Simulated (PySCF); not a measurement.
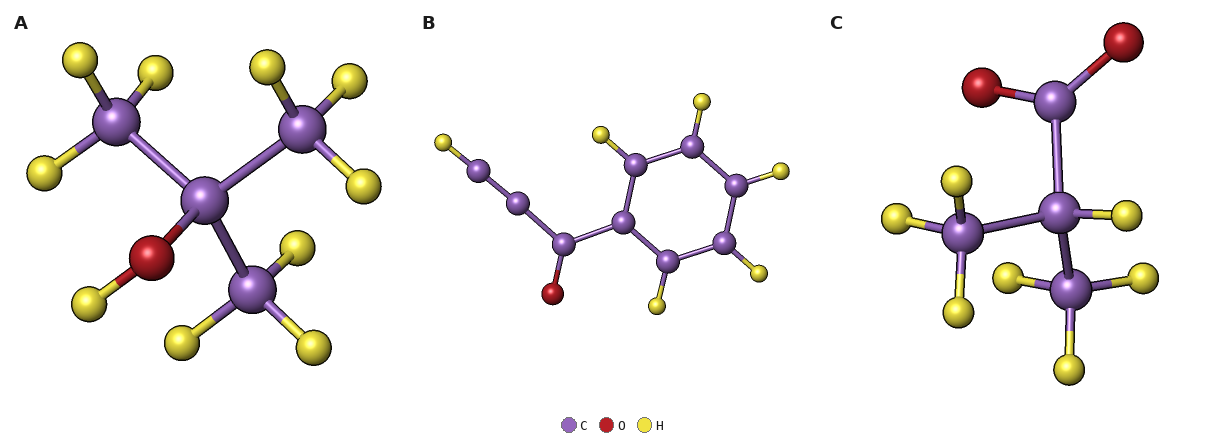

Figure drawn from computed geometries.

> Match each picture to its SMILES.
(1) CC(C)C(=O)[O-]
(2) C#CC(=O)c1ccccc1
(3) CC(C)(C)O

A is (3), B is (2), C is (1).

Run times: 3 timed runs behind this (inputs of 13 to 16 atoms) needed 29 s to 2 min of wall time each, on one thread (processor not recorded).
